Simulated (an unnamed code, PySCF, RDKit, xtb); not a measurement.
# Which structure has the formula CH6Al2BF?, part 2 of 3

Only the formula CH6Al2BF is given. Aim: find the structure of lowest free energy at 298.15 K, then its properties.

xtb, the unnamed code and PySCF; isolated molecules. Earlier steps stand in the parts before.

## (6) Refinement at BLYP-D3(BJ)/def2-SVP

5 candidates are relaxed at BLYP-D3(BJ)/def2-SVP (chosen among the lowest in one piece). The first, c827a:

Contents of input.yaml:

```yaml
crystal:
  periodic: [false, false, false]
  atoms:
    - {symbol: C, position_ang: [-0.834091, 0.601211, 0.353053]}
    - {symbol: Al, position_ang: [-0.123326, 1.897279, -1.107513]}
    - {symbol: Al, position_ang: [1.126178, 0.610876, 0.866352]}
    - {symbol: B, position_ang: [-0.453425, -0.880105, 0.350792]}
    - {symbol: F, position_ang: [1.736855, 1.311216, -0.583802]}
    - {symbol: H, position_ang: [-1.018879, -1.757368, 0.884166]}
    - {symbol: H, position_ang: [0.582182, -1.155027, -0.248480]}
    - {symbol: H, position_ang: [-1.760954, 0.842684, 0.881565]}
    - {symbol: H, position_ang: [0.023616, 3.385529, -0.654623]}
    - {symbol: H, position_ang: [-0.088602, 1.512023, -2.607990]}
    - {symbol: H, position_ang: [2.171521, 0.676990, 1.977595]}
basis:
  gaussian: {orbitals: def2-SVP}
scf: {lower_state_search: off}
relax: {f_tol: 0.003}
hamiltonian: {xc: {name: BLYP}, dispersion: d3bj}
```

Launch:

```sh
$ dft run input.yaml --threads 2 --pin off --max-ram 4350MiB --events-out events.jsonl --progress --plain --runs-dir runs
```

Log (excerpt; [...] marks lines left out):

```text
Warning: RAYON_NUM_THREADS=2 ignored (pool sized by the plan → 2); use --threads N
[...]
Functional definition: BLYP
  name "BLYP"
[...]
1194 factors; their error is unknown
[...]
mean field -17714.22155716 eV, -650.9856350950 hartree, gradient 4.0e-6 eV, S^2 0.000000; 0 other end points of the search recorded, 0 dependent functions left out
[...]
reference -17714.22195939 eV, -650.9856498766 hartree; 26, 26 occupied and 82, 82 virtual orbitals, 1194 factors
[...]
Atom 7 at    -1.637636     1.077189     0.955925 Å, force     0.001496    -0.000162    -0.000593 eV/Å
Atom 8 at    -0.328571     3.398997    -0.840020 Å, force    -0.000542    -0.000119    -0.000080 eV/Å
Atom 9 at    -0.221995     1.191783    -2.550420 Å, force    -0.000462     0.000127     0.000071 eV/Å
Atom 10 at     2.337153     0.389573     2.022983 Å, force    -0.000003    -0.000156    -0.000101 eV/Å
Dipole moment:     0.112863    -0.177435     0.385226 e Å
Checks for a lower state left out: stability, starts, cluster_reference, orbital_swaps, neighbouring_geometries, increment
```

It took 23 s on 2 threads of Arm Neoverse V2, shared host.

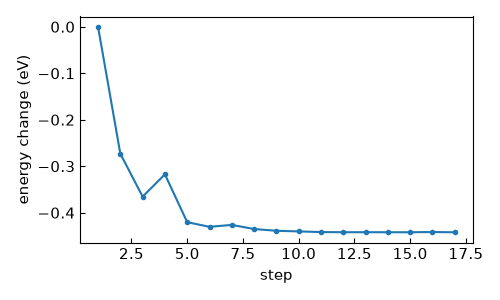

Energy along the run, all evaluated steps.

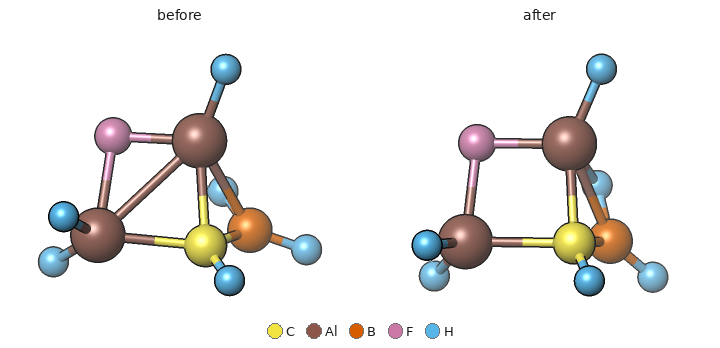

Before and after, at one scale.

After the run. Bond lengths: C1–Al2 2.106 Å, C1–Al3 1.933 Å, C1–B4 1.491 Å, Al2–F5 1.956 Å, Al3–F5 1.810 Å, B4–H6 1.209 Å, B4–H7 1.294 Å, C1–H8 1.102 Å, Al2–H9 1.592 Å, Al2–H10 1.589 Å, Al3–H11 1.572 Å. Some angles: C1–Al2–F5 85.6°, Al2–C1–Al3 85.4°, Al2–C1–B4 111.0°, Al3–C1–B4 81.6°, C1–Al3–F5 95.1°, Al2–F5–Al3 93.4°, C1–Al2–H9 110.9°, C1–Al2–H10 117.5°, F5–Al2–H9 107.4°, F5–Al2–H10 104.9°.

## (7) The relaxed candidates

| label | spin | r2SCAN-D4/def2-SVP (kcal/mol) | BLYP-D3(BJ)/def2-SVP, relaxed (kcal/mol) | time | note |
| --- | --- | --- | --- | --- | --- |
| c827a | singlet | 0.0 | 0.0 | 23 s | rearranged to [H]1[BH][CH]2[AlH2][F][AlH]12 ‡ |
| c827b | singlet | 7.3 | 6.1 | 26 s | rearranged to [F][AlH]12[H][AlH]134[H][BH]3[CH]24 ‡ |
| c827c | singlet | 12.3 | 8.1 | 26 s | rearranged to [F][Al]1234[H][BH]1[CH]2[AlH2]3[H]4 ‡ |
| c507b | singlet | 11.2 | 11.9 | 17 s | rearranged to [BH]1[CH2][AlH2][F][AlH]1 ‡ |
| c512 | singlet | 11.2 | 13.1 | 21 s | rearranged to [H]1[AlH2]2[CH]3[BH][F][AlH]132 ‡ |

‡ marks the bonded skeleton alone, with all bonds drawn single: no Lewis structure was assigned that passes a check against the bond lengths.

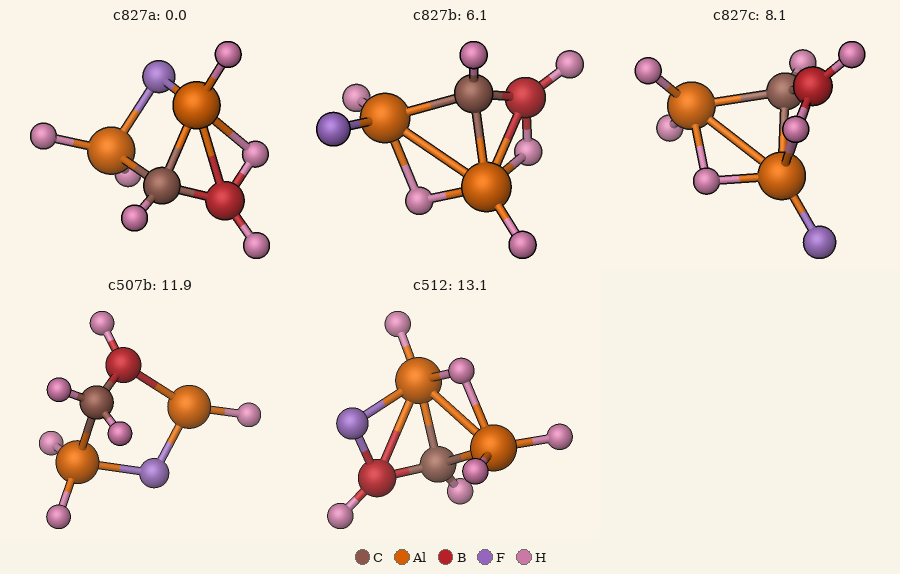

The relaxed structures, with energies at BLYP-D3(BJ)/def2-SVP in kcal/mol.

## (8) Vibrations and thermal terms

The lowest few in one piece go on as finalists (c507b, c512 drop out). Harmonic vibrations at BLYP-D3(BJ)/def2-SVP test each finalist and give the zero-point energy and the thermal terms. The first, c827a:

Contents of input.yaml:

```yaml
crystal:
  periodic: [false, false, false]
  atoms:
    - {symbol: C, position_ang: [-0.689605, 0.695257, 0.544730]}
    - {symbol: Al, position_ang: [-0.085122, 1.848834, -1.109657]}
    - {symbol: Al, position_ang: [1.194592, 0.586451, 0.961179]}
    - {symbol: B, position_ang: [-0.491850, -0.758676, 0.282633]}
    - {symbol: F, position_ang: [1.740263, 1.436131, -0.540838]}
    - {symbol: H, position_ang: [-1.200266, -1.738263, 0.307779]}
    - {symbol: H, position_ang: [0.744111, -1.081969, 0.076822]}
    - {symbol: H, position_ang: [-1.637636, 1.077189, 0.955925]}
    - {symbol: H, position_ang: [-0.328571, 3.398997, -0.840020]}
    - {symbol: H, position_ang: [-0.221995, 1.191783, -2.550420]}
    - {symbol: H, position_ang: [2.337153, 0.389573, 2.022983]}
basis:
  gaussian:
    orbitals: def2-SVP
hamiltonian:
  xc: {name: BLYP}
  dispersion: d3bj
scf:
  lower_state_search: "off"
phonons: {}
```

Launch:

```sh
$ dft run input.yaml --threads 2 --pin off --max-ram 4350MiB --events-out events.jsonl --progress --plain --runs-dir runs
```

Log (excerpt; [...] marks lines left out):

```text
Warning: RAYON_NUM_THREADS=2 ignored (pool sized by the plan → 2); use --threads N
[... 2 set-up lines as earlier in the session ...]
[...]
1194 factors; their error is unknown
[...]
mean field -17714.66410445 eV, -651.0018984079 hartree, gradient 1.3e-6 eV, S^2 0.000000; 0 other end points of the search recorded, 0 dependent functions left out
[...]
reference -17714.66451126 eV, -651.0019133578 hartree; 26, 26 occupied and 82, 82 virtual orbitals, 1194 factors
[...]
Atom 10 at     2.337153     0.389573     2.022983 Å, force    -0.000020    -0.000140    -0.000050 eV/Å
Dipole moment:     0.112864    -0.177435     0.385225 e Å
Vibrations: 93.76 160.60 323.30 339.19 386.93 419.43 440.94 474.65 487.23 514.43 562.51 598.31 625.85 703.59 767.26 791.17 880.78 926.66 1022.76 1160.07 1347.30 1884.67 1896.85 1966.08 2039.83 2578.03 3092.17 cm⁻¹, zero-point energy 1.641819 eV
Checks for a lower state left out: stability, starts, cluster_reference, orbital_swaps, neighbouring_geometries, increment
```

It took 69 s on 2 threads of Arm Neoverse V2, shared host.

## (9) Zero-point energy and free-energy terms

At 298.15 K and 1 atm, ideal gas, rigid rotor and harmonic oscillator:

| label | SMILES | spin | point group | lowest mode (cm⁻¹) | zero-point (kcal/mol) | G − E (kcal/mol) |
| --- | --- | --- | --- | --- | --- | --- |
| c827a | [H]1[BH][CH]2[AlH2][F][AlH]12 ‡ | singlet | C1 | 94 | 37.9 | 18.1 |
| c827b | [F][AlH]12[H][AlH]134[H][BH]3[CH]24 ‡ | singlet | C1 | 95 | 38.2 | 18.2 |
| c827c | [F][Al]1234[H][BH]1[CH]2[AlH2]3[H]4 ‡ | singlet | C1 | 109 | 38.2 | 18.2 |

Chiral structures get −RT ln 2 for their mirror image.

‡ marks the bonded skeleton alone, with all bonds drawn single: no Lewis structure was assigned that passes a check against the bond lengths.

## (10) Energies at the top level

Each finalist gets a single point at CCSD(T)/def2-SVP + MP2/def2-TZVPP - MP2/def2-SVP.

c827a, CCSD(T)/def2-SVP:

Contents of input.yaml:

```yaml
crystal:
  periodic: [false, false, false]
  atoms:
    - symbol: C
      position_ang: [-0.689605, 0.695257, 0.544730]
    - symbol: Al
      position_ang: [-0.085122, 1.848834, -1.109657]
    - symbol: Al
      position_ang: [1.194592, 0.586451, 0.961179]
    - symbol: B
      position_ang: [-0.491850, -0.758676, 0.282633]
    - symbol: F
      position_ang: [1.740263, 1.436131, -0.540838]
    - symbol: H
      position_ang: [-1.200266, -1.738263, 0.307779]
    - symbol: H
      position_ang: [0.744111, -1.081969, 0.076822]
    - symbol: H
      position_ang: [-1.637636, 1.077189, 0.955925]
    - symbol: H
      position_ang: [-0.328571, 3.398997, -0.840020]
    - symbol: H
      position_ang: [-0.221995, 1.191783, -2.550420]
    - symbol: H
      position_ang: [2.337153, 0.389573, 2.022983]
basis:
  gaussian:
    orbitals: def2-SVP
correlation:
  method: ccsd_t
  frozen_orbitals: {C: 1, Al: 5, H: 0, B: 1, F: 1}
```

Launch:

```sh
$ dft run input.yaml --threads 2 --pin off --max-ram 4350MiB --events-out events.jsonl --progress --plain --runs-dir runs
```

Log (excerpt; [...] marks lines left out):

```text
Warning: RAYON_NUM_THREADS=2 ignored (pool sized by the plan → 2); use --threads N
Functional definition: HF
  name "HF"
[...]
1041 factors; integrals over basis functions are off by at most 1.3e-3 eV
[...]
mean field -17663.34914800 eV, -649.1161085409 hartree, gradient 6.2e-6 eV, S^2 0.000000; 0 other end points of the search recorded, 0 dependent functions left out
13 core orbitals not correlated: weight in the atoms' cores, before any rotation towards them, 1.000 or more for the frozen orbitals, at most 0.000 for the correlated occupied ones
reference -17663.34914800 eV, -649.1161085409 hartree; 13, 13 occupied and 82, 82 virtual orbitals, 1041 factors
second order -15.01650462 eV of doubles, -0.00000000 eV of singles
cycle   1  -15.78395888 eV  change   -7.7e-1 eV  update   1.0e-1
[...]
cycle  10  -16.35679305 eV  change    3.4e-6 eV  update   1.1e-5
perturbative correction -0.44680090 eV, -0.0164196303 hartree
Total energy: -17680.15274195 eV, -649.7336292287 hartree
```

Wall time 5.7 s (2 threads of Arm Neoverse V2, shared host).

## (11) c827a at MP2/def2-TZVPP

Contents of input.yaml:

```yaml
crystal:
  periodic: [false, false, false]
  atoms:
    - {symbol: C, position_ang: [-0.689605, 0.695257, 0.544730]}
    - {symbol: Al, position_ang: [-0.085122, 1.848834, -1.109657]}
    - {symbol: Al, position_ang: [1.194592, 0.586451, 0.961179]}
    - {symbol: B, position_ang: [-0.491850, -0.758676, 0.282633]}
    - {symbol: F, position_ang: [1.740263, 1.436131, -0.540838]}
    - {symbol: H, position_ang: [-1.200266, -1.738263, 0.307779]}
    - {symbol: H, position_ang: [0.744111, -1.081969, 0.076822]}
    - {symbol: H, position_ang: [-1.637636, 1.077189, 0.955925]}
    - {symbol: H, position_ang: [-0.328571, 3.398997, -0.840020]}
    - {symbol: H, position_ang: [-0.221995, 1.191783, -2.550420]}
    - {symbol: H, position_ang: [2.337153, 0.389573, 2.022983]}
basis:
  gaussian:
    orbitals: def2-TZVPP
magnetization:
  spin_polarized: false
correlation:
  method: mp2
  frozen_orbitals: {C: 1, Al: 5, H: 0, B: 1, F: 1}
```

Launch:

```sh
$ dft run input.yaml --threads 2 --pin off --max-ram 4350MiB --events-out events.jsonl --progress --plain --runs-dir runs
```

Log (excerpt; [...] marks lines left out):

```text
Warning: RAYON_NUM_THREADS=2 ignored (pool sized by the plan → 2); use --threads N
[... 2 set-up lines as earlier in the session ...]
[...]
1534 factors; integrals over basis functions are off by at most 1.5e-3 eV
[...]
mean field -17673.22765848 eV, -649.4791371051 hartree, gradient 8.2e-6 eV, S^2 0.000000; 0 other end points of the search recorded, 0 dependent functions left out
13 core orbitals not correlated: weight in the atoms' cores, before any rotation towards them, 1.000 or more for the frozen orbitals, at most 0.000 for the correlated occupied ones
reference -17673.22765848 eV, -649.4791371051 hartree; 13, 13 occupied and 235, 235 virtual orbitals, 1534 factors
second order -18.96927005 eV of doubles, -0.00000000 eV of singles
Total energy: -17692.19692853 eV, -650.1762449217 hartree
```

It took 4.8 s on 2 threads of Arm Neoverse V2, shared host; peak memory 0.66 GiB.

## (12) c827b at CCSD(T)/def2-SVP

Contents of input.yaml:

```yaml
basis:
  gaussian:
    orbitals: def2-SVP
crystal:
  periodic: [false, false, false]
  atoms:
    - symbol: C
      position_ang: [0.858321, 0.197208, -0.941627]
    - symbol: Al
      position_ang: [-0.362243, 0.592820, 0.575693]
    - symbol: Al
      position_ang: [0.553403, 2.171788, -1.314644]
    - symbol: B
      position_ang: [-0.271570, -0.717803, -1.229790]
    - symbol: F
      position_ang: [1.729240, 3.169163, -0.619052]
    - symbol: H
      position_ang: [-0.378253, -1.802765, -1.748734]
    - symbol: H
      position_ang: [-1.399505, -0.354897, -0.695561]
    - symbol: H
      position_ang: [1.894467, -0.127007, -1.133453]
    - symbol: H
      position_ang: [-0.839643, 2.086371, -0.001687]
    - symbol: H
      position_ang: [-0.687544, 0.219858, 2.072274]
    - symbol: H
      position_ang: [-0.191754, 2.714817, -2.596995]
correlation:
  method: ccsd_t
  frozen_orbitals: {C: 1, Al: 5, H: 0, B: 1, F: 1}
```

Launch:

```sh
$ dft run input.yaml --threads 2 --pin off --max-ram 4350MiB --events-out events.jsonl --progress --plain --runs-dir runs
```

Log (excerpt; [...] marks lines left out):

```text
Warning: RAYON_NUM_THREADS=2 ignored (pool sized by the plan → 2); use --threads N
[... 2 set-up lines as earlier in the session ...]
[...]
1041 factors; integrals over basis functions are off by at most 1.2e-3 eV
[...]
mean field -17663.00613528 eV, -649.1035030559 hartree, gradient 5.0e-6 eV, S^2 0.000000; 0 other end points of the search recorded, 0 dependent functions left out
13 core orbitals not correlated: weight in the atoms' cores, before any rotation towards them, 1.000 or more for the frozen orbitals, at most 0.000 for the correlated occupied ones
reference -17663.00613528 eV, -649.1035030559 hartree; 13, 13 occupied and 82, 82 virtual orbitals, 1041 factors
second order -15.07936614 eV of doubles, -0.00000000 eV of singles
cycle   1  -15.85058202 eV  change   -7.7e-1 eV  update   1.0e-1
[...]
cycle  10  -16.42112379 eV  change   -2.0e-5 eV  update   1.9e-5
perturbative correction -0.45205212 eV, -0.0166126088 hartree
Total energy: -17679.87931118 eV, -649.7235808334 hartree
```

Wall time 5.7 s (2 threads of Arm Neoverse V2, shared host).

## (13) The ranking

Energies in kcal/mol from c827a; G adds the thermal terms to the CCSD(T)/def2-SVP + MP2/def2-TZVPP - MP2/def2-SVP energy.

| label | SMILES | spin | BLYP-D3(BJ)/def2-SVP | HF/def2-SVP | MP2/def2-SVP | CCSD(T)/def2-SVP + MP2/def2-TZVPP - MP2/def2-SVP | G | share at equilibrium | T1 |
| --- | --- | --- | --- | --- | --- | --- | --- | --- | --- |
| c827a | [H]1[BH][CH]2[AlH2][F][AlH]12 ‡ | singlet | 0.0 | 0.0 | 0.0 | 0.0 | 0.0 | 98.7 % | 0.014 |
| c827b | [F][AlH]12[H][AlH]134[H][BH]3[CH]24 ‡ | singlet | 6.1 | 7.9 | 6.5 | 2.5 | 2.6 | 1.2 % | 0.015 |
| c827c | [F][Al]1234[H][BH]1[CH]2[AlH2]3[H]4 ‡ | singlet | 8.1 | 11.3 | 8.4 | 5.0 | 5.1 | < 0.1 % | 0.015 |

‡ marks the bonded skeleton alone, with all bonds drawn single: no Lewis structure was assigned that passes a check against the bond lengths.

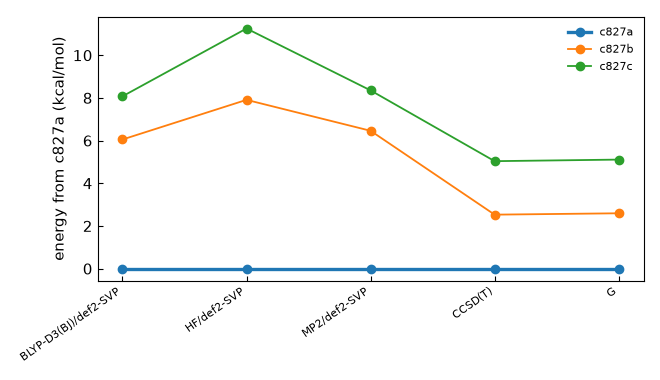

The finalists at each level, measured from c827a.

Lowest found: c827a, `[H]1[BH][CH]2[AlH2][F][AlH]12` ‡, a singlet of point group C1. Bond lengths: C1–Al2 2.106 Å, C1–Al3 1.933 Å, C1–B4 1.491 Å, Al2–F5 1.956 Å, Al3–F5 1.810 Å, B4–H6 1.209 Å, B4–H7 1.294 Å, C1–H8 1.102 Å, Al2–H9 1.592 Å, Al2–H10 1.589 Å, Al3–H11 1.572 Å. Some angles: C1–Al2–F5 85.6°, Al2–C1–Al3 85.4°, Al2–C1–B4 111.0°, Al3–C1–B4 81.6°, C1–Al3–F5 95.1°, Al2–F5–Al3 93.4°, C1–Al2–H9 110.9°, C1–Al2–H10 117.5°, F5–Al2–H9 107.4°, F5–Al2–H10 104.9°.

```xyz
11

C    -0.6896    0.6953    0.5447
Al   -0.0851    1.8488   -1.1097
Al    1.1946    0.5865    0.9612
B    -0.4919   -0.7587    0.2826
F     1.7403    1.4361   -0.5408
H    -1.2003   -1.7383    0.3078
H     0.7441   -1.0820    0.0768
H    -1.6376    1.0772    0.9559
H    -0.3286    3.3990   -0.8400
H    -0.2220    1.1918   -2.5504
H     2.3372    0.3896    2.0230
```

‡ marks the bonded skeleton alone, with all bonds drawn single: no Lewis structure was assigned that passes a check against the bond lengths.

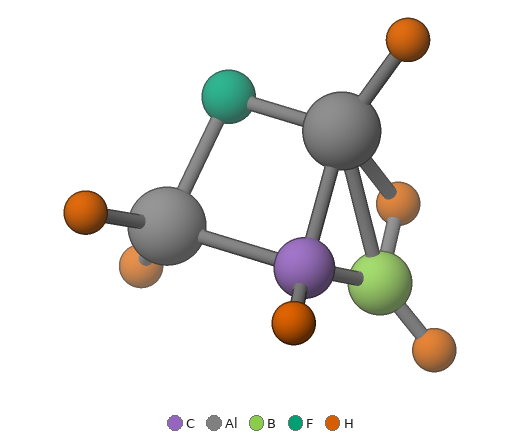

The lowest structure found, seen from a chosen angle (carbon purple, aluminium grey, boron green, fluorine teal, hydrogen orange).

(Part 2 of 3 ends here.)
